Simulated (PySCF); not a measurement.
**C₃H₈OSi: core binding energies at several levels of theory**

Aim: compute the core binding energies of C₃H₈OSi (`C[SiH2]C(C)=O`) at several levels, and see how far they spread and what each costs.

The runs use PySCF 2.14.0, with density-fitted response routines of our own; the level of theory stands in each step. All values are computed, except where a source is named. Atoms count from 0, in the outputs and in this text.

## 1. The starting structure

13 atoms, charge 0, multiplicity 1; geometry from: GFN2-xTB. The atoms were then displaced at random by about 0.01 Å, so the start is not that level's minimum.

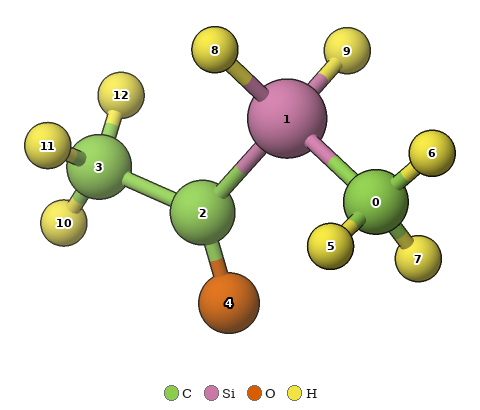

The starting geometry (carbon green, silicon pink, oxygen orange, hydrogen yellow), atoms numbered; sticks join atoms by distance.

## 2. Relaxing the molecule at PBE0-D3(BJ)/def2-SVP

The job: settings as JSON, then the geometry in Å.

```
{"job": {"xc": "PBE0", "basis": "def2-SVP", "d3": "d3bj", "grid": 1, "shake": 0.01, "kind": "geom"}, "charge": 0, "multiplicity": 1}
C     -2.208500    -0.037880    -0.208760
Si    -0.590690     0.137440     0.705650
C      0.813620    -0.388050    -0.499660
C      2.259630     0.084930    -0.162270
O      0.602260    -1.084650    -1.467800
H     -2.303430     0.716160    -1.023870
H     -3.063690     0.147760     0.451520
H     -2.316260    -0.995860    -0.657170
H     -0.315020     1.520770     1.168340
H     -0.514640    -0.758640     1.876300
H      2.950910    -0.341870    -0.834140
H      2.256000     1.169860    -0.214060
H      2.435630    -0.186850     0.855610
```

The run is started by

```
OMP_NUM_THREADS=1 python probes_run.py task.json out
```

This one command runs all jobs of the session in turn.

What it wrote:

```text
step   0  E = -483.26162100  max force = 0.053475
step   1  E = -483.26735764  max force = 0.006791
step   2  E = -483.26764184  max force = 0.001330
step   3  E = -483.26767124  max force = 0.000593
step   4  E = -483.26768119  max force = 0.000513
step   5  E = -483.26769144  max force = 0.000441
optimisation converged
```

Run time: 29 s. Hardware: 1 thread of Arm Neoverse V1, shared host; peak memory 0.47 GiB.

Along the way:

| step | energy from step 0 (eV) | largest force component (eV/Å) |
| --- | --- | --- |
| 0 | 0.0000 | 2.7498 |
| 1 | -0.1561 | 0.3492 |
| 2 | -0.1638 | 0.0684 |
| 3 | -0.1646 | 0.0305 |
| 4 | -0.1649 | 0.0264 |
| 5 | -0.1652 | 0.0227 |

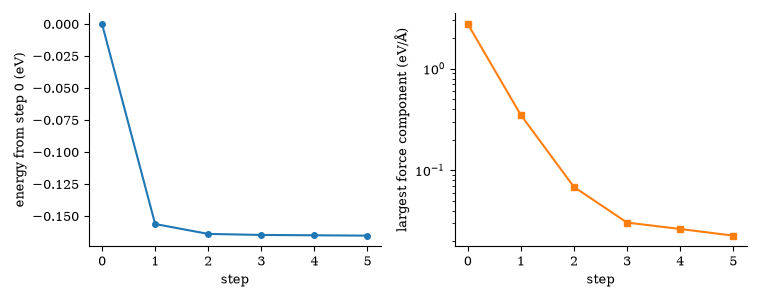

Energy and force, step by step.

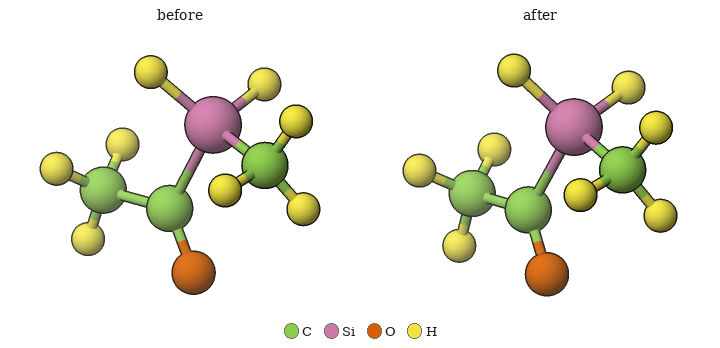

The geometry before (left) and after (right).

Distances of close pairs at the start and the end, largest changes first:

| bond | before (Å) | after (Å) | change (Å) |
| --- | --- | --- | --- |
| C2–C3 | 1.558 | 1.507 | -0.052 |
| C3–H10 | 1.054 | 1.099 | +0.045 |
| C0–H7 | 1.063 | 1.100 | +0.037 |
| C3–H12 | 1.068 | 1.102 | +0.034 |
| Si1–H9 | 1.476 | 1.499 | +0.022 |
| Si1–C2 | 1.924 | 1.944 | +0.020 |
| C3–H11 | 1.086 | 1.103 | +0.017 |
| C0–H5 | 1.114 | 1.100 | -0.014 |

The next job starts from the end point, and lists it.

| at the end point | value |
| --- | --- |
| point group (found at 0.08 Å tolerance) | C1 |
| rotational constants (GHz, main isotopes) | 6.922, 2.538, 1.957 |
| dipole moment (D) | 1.78 |

## 3. X-ray photoelectron lines: SCAN, X2C

The job: settings as JSON, then the geometry in Å.

```
{"job": {"kind": "xps"}, "charge": 0, "multiplicity": 1}
C     -2.217492     0.051106    -0.264867
Si    -0.625534     0.190195     0.704658
C      0.821883    -0.314039    -0.490518
C      2.253691    -0.053477    -0.101154
O      0.531359    -0.848338    -1.539022
H     -2.235822     0.798925    -1.071821
H     -3.102480     0.199644     0.371274
H     -2.269973    -0.944373    -0.729873
H     -0.385510     1.570284     1.236353
H     -0.590040    -0.749952     1.871107
H      2.934750    -0.540495    -0.813297
H      2.437536     1.034051    -0.100438
H      2.449919    -0.408765     0.923387
```

Method: delta-SCF UKS SCAN, pcX-2 on the ionised atom, pcseg-1 elsewhere, spin-free X2C.

What it wrote:

```text
ground state, core basis on atom 0 (C), 145 functions
  cycle   1  E = -484.22857684  |g| = 7.78e-01
  cycle   2  E = -483.53139937  |g| = 1.91e+00
  cycle   3  E = -484.33896604  |g| = 3.16e-01
  cycle   4  E = -484.36140123  |g| = 8.72e-02
  cycle   5  E = -484.36314048  |g| = 1.74e-02
  cycle   6  E = -484.36323588  |g| = 6.74e-03
  cycle   7  E = -484.36324756  |g| = 2.03e-03
  cycle   8  E = -484.36324716  |g| = 3.26e-04
  E(ground) = -484.40419149 Eh
hole in C 1s of atom 0
  cycle   1  E = -473.12887711  |g| = 1.50e+00
  cycle   2  E = -472.55730908  |g| = 1.73e+00
  cycle   3  E = -473.65473230  |g| = 3.12e-01
  cycle   4  E = -473.68856823  |g| = 1.23e-01
  cycle   5  E = -473.69282354  |g| = 8.27e-02
  cycle   6  E = -473.69515547  |g| = 3.40e-02
  cycle   7  E = -473.69566526  |g| = 6.11e-03
  cycle   8  E = -473.69568878  |g| = 1.67e-03
  cycle   9  E = -473.69569110  |g| = 8.18e-04
  cycle  10  E = -473.69569212  |g| = 4.64e-04
  E(ion) = -473.73540781 Eh   <S^2> = 0.7668   hole on atom = 1.000   binding energy = 290.312 eV
ground state, core basis on atom 1 (Si), 156 functions
  cycle   1  E = -484.45787195  |g| = 2.86e-01
  cycle   2  E = -484.45789790  |g| = 3.37e-02
  cycle   3  E = -484.45769166  |g| = 4.03e-02
  cycle   4  E = -484.45793711  |g| = 2.13e-02
  cycle   5  E = -484.45802160  |g| = 3.63e-03
  cycle   6  E = -484.45802598  |g| = 2.86e-04
  E(ground) = -484.45734325 Eh
hole in Si 1s of atom 1
  cycle   1  E = -415.53433326  |g| = 4.35e+00
  cycle   2  E = -415.37396680  |g| = 2.29e+00
  cycle   3  E = -415.77845968  |g| = 1.27e+00
  cycle   4  E = -416.38480337  |g| = 7.27e-01
  cycle   5  E = -416.56838102  |g| = 2.54e-01
  cycle   6  E = -416.59739867  |g| = 5.62e-02
  cycle   7  E = -416.59893109  |g| = 2.16e-02
  cycle   8  E = -416.59921183  |g| = 3.92e-03
  cycle   9  E = -416.59922018  |g| = 1.71e-03
  cycle  10  E = -416.59922027  |g| = 4.18e-04
  E(ion) = -416.60659698 Eh   <S^2> = 0.7526   hole on atom = 1.000   binding energy = 1846.313 eV
hole in Si 2p of atom 1
  cycle   1  E = -480.19361098  |g| = 1.24e+00
  cycle   2  E = -479.85121708  |g| = 1.31e+00
  cycle   3  E = -480.29902584  |g| = 7.07e-01
  cycle   4  E = -480.50242695  |g| = 2.18e-01
  cycle   5  E = -480.51864907  |g| = 8.06e-02
  cycle   6  E = -480.52208953  |g| = 2.01e-02
  cycle   7  E = -480.52231669  |g| = 4.60e-03
  cycle   8  E = -480.52232733  |g| = 2.14e-03
  cycle   9  E = -480.52232973  |g| = 5.90e-04
  cycle  10  E = -480.52233037  |g| = 1.66e-04
  E(ion) = -480.53280706 Eh   <S^2> = 0.7522   hole on atom = 1.002   binding energy = 106.792 eV
  2p3/2 = 106.596 eV   2p1/2 = 107.219 eV
ground state, core basis on atom 2 (C), 145 functions
  cycle   1  E = -484.36916121  |g| = 6.07e-02
  cycle   2  E = -484.36922001  |g| = 1.91e-02
  cycle   3  E = -484.36928947  |g| = 1.28e-02
  cycle   4  E = -484.36933309  |g| = 5.01e-03
  cycle   5  E = -484.36933694  |g| = 1.27e-03
  cycle   6  E = -484.36933829  |g| = 2.85e-04
  E(ground) = -484.41018843 Eh
hole in C 1s of atom 2
  cycle   1  E = -473.04112695  |g| = 1.50e+00
  cycle   2  E = -470.60073394  |g| = 2.38e+00
  cycle   3  E = -473.22883360  |g| = 8.18e-01
  cycle   4  E = -473.43114433  |g| = 6.64e-01
  cycle   5  E = -473.56931500  |g| = 3.03e-01
  cycle   6  E = -473.60474223  |g| = 7.95e-02
  cycle   7  E = -473.60827811  |g| = 1.88e-02
  cycle   8  E = -473.60874260  |g| = 1.04e-02
  cycle   9  E = -473.60899306  |g| = 8.06e-03
  cycle  10  E = -473.60924817  |g| = 4.04e-03
  cycle  11  E = -473.60926857  |g| = 2.17e-03
  cycle  12  E = -473.60927361  |g| = 1.51e-03
  cycle  13  E = -473.60927681  |g| = 5.45e-04
  cycle  14  E = -473.60927739  |g| = 3.77e-04
  E(ion) = -473.64821235 Eh   <S^2> = 0.8517   hole on atom = 1.000   binding energy = 292.848 eV
ground state, core basis on atom 3 (C), 145 functions
  cycle   1  E = -484.36287545  |g| = 5.87e-02
  cycle   2  E = -484.36271252  |g| = 3.48e-02
  cycle   3  E = -484.36253495  |g| = 4.60e-02
  cycle   4  E = -484.36293650  |g| = 1.12e-02
  cycle   5  E = -484.36296593  |g| = 3.69e-04
  cycle   6  E = -484.36296463  |g| = 8.72e-05
  E(ground) = -484.40420599 Eh
hole in C 1s of atom 3
  cycle   1  E = -473.10967118  |g| = 1.50e+00
  cycle   2  E = -472.26084294  |g| = 1.95e+00
  cycle   3  E = -473.46933977  |g| = 6.97e-01
  cycle   4  E = -473.53468998  |g| = 5.77e-01
  cycle   5  E = -473.66915399  |g| = 5.28e-02
  cycle   6  E = -473.67009085  |g| = 1.64e-02
  cycle   7  E = -473.67022387  |g| = 7.58e-03
  cycle   8  E = -473.67025750  |g| = 2.85e-03
  cycle   9  E = -473.67026371  |g| = 9.74e-04
  cycle  10  E = -473.67026440  |g| = 4.29e-04
  E(ion) = -473.71014193 Eh   <S^2> = 0.7681   hole on atom = 1.000   binding energy = 291.000 eV
ground state, core basis on atom 4 (O), 145 functions
  cycle   1  E = -484.39183775  |g| = 9.60e-02
  cycle   2  E = -484.39068796  |g| = 8.49e-02
  cycle   3  E = -484.39056737  |g| = 8.86e-02
  cycle   4  E = -484.39204712  |g| = 6.31e-03
  cycle   5  E = -484.39205849  |g| = 9.17e-04
  cycle   6  E = -484.39205591  |g| = 1.67e-04
  E(ground) = -484.43088362 Eh
hole in O 1s of atom 4
  cycle   1  E = -463.79051595  |g| = 2.22e+00
  cycle   2  E = -462.59218786  |g| = 2.40e+00
  cycle   3  E = -464.36991013  |g| = 6.42e-01
  cycle   4  E = -464.48723033  |g| = 4.95e-01
  cycle   5  E = -464.62587529  |g| = 1.01e-01
  cycle   6  E = -464.63073731  |g| = 2.97e-02
  cycle   7  E = -464.63121844  |g| = 6.84e-03
  cycle   8  E = -464.63124145  |g| = 3.58e-03
  cycle   9  E = -464.63124939  |g| = 9.49e-04
  cycle  10  E = -464.63125075  |g| = 3.25e-04
  E(ion) = -464.67078239 Eh   <S^2> = 0.7668   hole on atom = 1.000   binding energy = 537.700 eV
```

It took 38 s on 1 thread of Arm Neoverse V1, shared host; peak memory 0.5 GiB.

The holes in one table. −ε is the ground-state orbital energy:

| hole | stands for | environment | ΔSCF (eV; 2p as the shell's mean) | −ε (eV) | ⟨S²⟩ |
| --- | --- | --- | --- | --- | --- |
| C1s on C0 | C0 | methyl carbon bonded to Si | 290.31 | 273.4 | 0.767 |
| Si1s on Si1 | Si1 | silicon bonded to 2 C, 2 H | 1846.31 | 1793.3 | 0.753 |
| Si2p on Si1 | Si1 | silicon bonded to 2 C, 2 H | 106.80 | 96.1 | 0.752 |
| C1s on C2 | C2 | carbonyl carbon | 292.85 (doubtful) | 275.9 | 0.852 |
| C1s on C3 | C3 | methyl carbon α to a carbonyl | 291.00 | 273.9 | 0.768 |
| O1s on O4 | O4 | carbonyl oxygen | 537.70 | 516.6 | 0.767 |

Doubtful: the ion did not converge, its hole moved, or its ⟨S²⟩ is well above 0.75.

With the spin-orbit splitting: Si1 2p3/2 106.60, 2p1/2 107.22 eV. The table gives each 2p level as the mean over the whole 2p shell (two parts 2p3/2, one part 2p1/2), which differs a little from the single hole in the log.

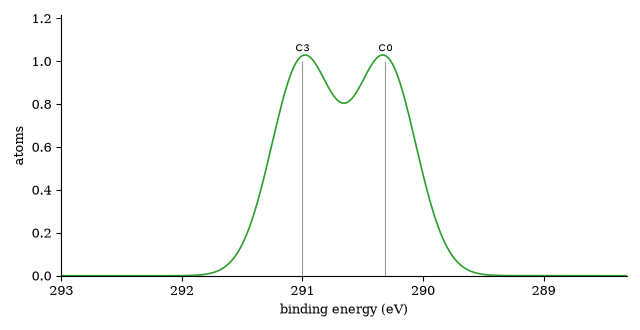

The C1s photoelectron lines, weighted by the number of atoms. Only 2 of the 3 C atoms are covered by sound results. Lines are broadened to a width of 0.60 eV (Gaussian).

## 4. Core holes by ΔSCF: B3LYP, X2C

Settings changed since step 3:

```diff
@@ -1,2 +1,2 @@
-{"job": {"kind": "xps"}, "charge": 0, "multiplicity": 1}
+{"job": {"kind": "xps", "xc": "B3LYP"}, "charge": 0, "multiplicity": 1}
 C     -2.217492     0.051106    -0.264867
```

Method: delta-SCF UKS B3LYP, pcX-2 on the ionised atom, pcseg-1 elsewhere, spin-free X2C.

What it wrote:

```text
ground state, core basis on atom 0 (C), 145 functions
  cycle   1  E = -484.34871156  |g| = 8.09e-01
  cycle   2  E = -483.76405221  |g| = 1.85e+00
  cycle   3  E = -484.47983562  |g| = 2.07e-01
  cycle   4  E = -484.48888328  |g| = 8.10e-02
  cycle   5  E = -484.49035067  |g| = 1.18e-02
  cycle   6  E = -484.49039090  |g| = 4.07e-03
  cycle   7  E = -484.49039253  |g| = 1.09e-03
  cycle   8  E = -484.49039400  |g| = 2.36e-04
  E(ground) = -484.49068451 Eh
hole in C 1s of atom 0
  cycle   1  E = -473.25995192  |g| = 1.51e+00
  cycle   2  E = -472.83744558  |g| = 1.66e+00
  cycle   3  E = -473.79432445  |g| = 2.44e-01
  cycle   4  E = -473.81750809  |g| = 5.28e-02
  cycle   5  E = -473.81861981  |g| = 2.76e-02
  cycle   6  E = -473.81891548  |g| = 1.27e-02
  cycle   7  E = -473.81897834  |g| = 2.52e-03
  cycle   8  E = -473.81898391  |g| = 6.58e-04
  cycle   9  E = -473.81898387  |g| = 2.56e-04
  E(ion) = -473.81920888 Eh   <S^2> = 0.7596   hole on atom = 1.000   binding energy = 290.386 eV
ground state, core basis on atom 1 (Si), 156 functions
  cycle   1  E = -484.55755020  |g| = 1.63e-01
  cycle   2  E = -484.55763906  |g| = 3.27e-02
  cycle   3  E = -484.55765499  |g| = 2.13e-02
  cycle   4  E = -484.55769634  |g| = 1.28e-02
  cycle   5  E = -484.55772758  |g| = 1.18e-03
  cycle   6  E = -484.55772650  |g| = 1.88e-04
  E(ground) = -484.55804878 Eh
hole in Si 1s of atom 1
  cycle   1  E = -415.67175891  |g| = 4.39e+00
  cycle   2  E = -415.83972301  |g| = 2.11e+00
  cycle   3  E = -416.31441316  |g| = 9.68e-01
  cycle   4  E = -416.59047904  |g| = 6.46e-01
  cycle   5  E = -416.74155949  |g| = 1.65e-01
  cycle   6  E = -416.75399426  |g| = 3.35e-02
  cycle   7  E = -416.75453672  |g| = 1.10e-02
  cycle   8  E = -416.75460713  |g| = 1.16e-03
  cycle   9  E = -416.75460809  |g| = 4.21e-04
  E(ion) = -416.75494898 Eh   <S^2> = 0.7519   hole on atom = 1.000   binding energy = 1845.016 eV
hole in Si 2p of atom 1
  cycle   1  E = -480.30029812  |g| = 1.23e+00
  cycle   2  E = -480.19812674  |g| = 1.11e+00
  cycle   3  E = -480.53525684  |g| = 4.79e-01
  cycle   4  E = -480.62128049  |g| = 1.70e-01
  cycle   5  E = -480.63125999  |g| = 4.83e-02
  cycle   6  E = -480.63244013  |g| = 1.17e-02
  cycle   7  E = -480.63251601  |g| = 1.29e-03
  cycle   8  E = -480.63251723  |g| = 5.27e-04
  cycle   9  E = -480.63251698  |g| = 1.99e-04
  E(ion) = -480.63284800 Eh   <S^2> = 0.7523   hole on atom = 1.002   binding energy = 106.810 eV
  2p3/2 = 106.621 eV   2p1/2 = 107.239 eV
ground state, core basis on atom 2 (C), 145 functions
  cycle   1  E = -484.49547693  |g| = 4.85e-02
  cycle   2  E = -484.49517650  |g| = 4.84e-02
  cycle   3  E = -484.49549432  |g| = 3.00e-02
  cycle   4  E = -484.49565551  |g| = 6.85e-03
  cycle   5  E = -484.49566597  |g| = 7.19e-04
  cycle   6  E = -484.49566648  |g| = 8.04e-05
  E(ground) = -484.49573919 Eh
hole in C 1s of atom 2
  cycle   1  E = -473.17213470  |g| = 1.51e+00
  cycle   2  E = -470.91303125  |g| = 2.32e+00
  cycle   3  E = -473.41615897  |g| = 7.54e-01
  cycle   4  E = -473.61888828  |g| = 5.37e-01
  cycle   5  E = -473.70840305  |g| = 2.29e-01
  cycle   6  E = -473.72741946  |g| = 6.05e-02
  cycle   7  E = -473.72933926  |g| = 9.88e-03
  cycle   8  E = -473.72944761  |g| = 4.16e-03
  cycle   9  E = -473.72949038  |g| = 2.76e-03
  cycle  10  E = -473.72952901  |g| = 1.17e-03
  cycle  11  E = -473.72953543  |g| = 3.74e-04
  E(ion) = -473.72966265 Eh   <S^2> = 0.7829   hole on atom = 1.000   binding energy = 292.960 eV
ground state, core basis on atom 3 (C), 145 functions
  cycle   1  E = -484.49031745  |g| = 4.39e-02
  cycle   2  E = -484.49025585  |g| = 2.52e-02
  cycle   3  E = -484.49026228  |g| = 2.51e-02
  cycle   4  E = -484.49037516  |g| = 6.93e-03
  cycle   5  E = -484.49038351  |g| = 3.03e-04
  E(ground) = -484.49047319 Eh
hole in C 1s of atom 3
  cycle   1  E = -473.23987181  |g| = 1.51e+00
  cycle   2  E = -472.60995898  |g| = 1.83e+00
  cycle   3  E = -473.67514190  |g| = 5.46e-01
  cycle   4  E = -473.70884271  |g| = 4.66e-01
  cycle   5  E = -473.79171931  |g| = 3.16e-02
  cycle   6  E = -473.79213611  |g| = 1.08e-02
  cycle   7  E = -473.79219906  |g| = 2.82e-03
  cycle   8  E = -473.79220450  |g| = 1.11e-03
  cycle   9  E = -473.79220585  |g| = 4.78e-04
  E(ion) = -473.79228395 Eh   <S^2> = 0.7599   hole on atom = 1.000   binding energy = 291.113 eV
ground state, core basis on atom 4 (O), 145 functions
  cycle   1  E = -484.51822316  |g| = 6.89e-02
  cycle   2  E = -484.51771675  |g| = 6.01e-02
  cycle   3  E = -484.51792571  |g| = 4.96e-02
  cycle   4  E = -484.51836771  |g| = 3.14e-03
  cycle   5  E = -484.51836826  |g| = 5.67e-04
  cycle   6  E = -484.51836901  |g| = 3.24e-05
  E(ground) = -484.51846039 Eh
hole in O 1s of atom 4
  cycle   1  E = -463.92846552  |g| = 2.23e+00
  cycle   2  E = -463.21638137  |g| = 2.31e+00
  cycle   3  E = -464.66675752  |g| = 4.29e-01
  cycle   4  E = -464.71461721  |g| = 2.88e-01
  cycle   5  E = -464.76179266  |g| = 6.07e-02
  cycle   6  E = -464.76323158  |g| = 1.15e-02
  cycle   7  E = -464.76330596  |g| = 3.52e-03
  cycle   8  E = -464.76331236  |g| = 1.23e-03
  cycle   9  E = -464.76331333  |g| = 3.08e-04
  E(ion) = -464.76340417 Eh   <S^2> = 0.7590   hole on atom = 1.000   binding energy = 537.562 eV
```

It took 43 s on 1 thread of Arm Neoverse V1, shared host; peak memory 0.58 GiB.

Binding energies by hole, beside the orbital energy of the ground state; the difference holds orbital relaxation and, for a density functional, its self-interaction error:

| hole | stands for | environment | ΔSCF (eV; 2p as the shell's mean) | −ε (eV) | ⟨S²⟩ |
| --- | --- | --- | --- | --- | --- |
| C1s on C0 | C0 | methyl carbon bonded to Si | 290.39 | 276.7 | 0.760 |
| Si1s on Si1 | Si1 | silicon bonded to 2 C, 2 H | 1845.02 | 1802.8 | 0.752 |
| Si2p on Si1 | Si1 | silicon bonded to 2 C, 2 H | 106.83 | 98.8 | 0.752 |
| C1s on C2 | C2 | carbonyl carbon | 292.96 | 279.2 | 0.783 |
| C1s on C3 | C3 | methyl carbon α to a carbonyl | 291.11 | 277.2 | 0.760 |
| O1s on O4 | O4 | carbonyl oxygen | 537.56 | 520.9 | 0.759 |

With the spin-orbit splitting: Si1 2p3/2 106.62, 2p1/2 107.24 eV. The table gives each 2p level as the mean over the whole 2p shell (two parts 2p3/2, one part 2p1/2), which differs a little from the single hole in the log.

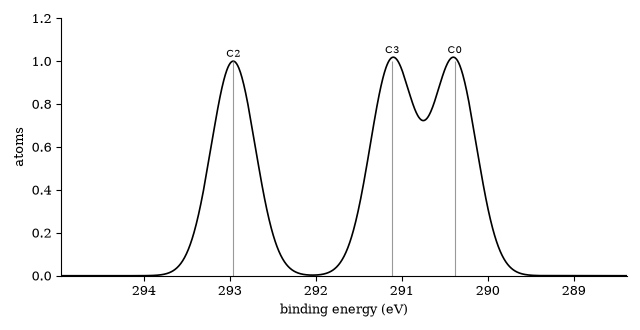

The C1s photoelectron lines, weighted by the number of atoms. Lines are broadened to a width of 0.60 eV (Gaussian).

[end of part 1 of 4]
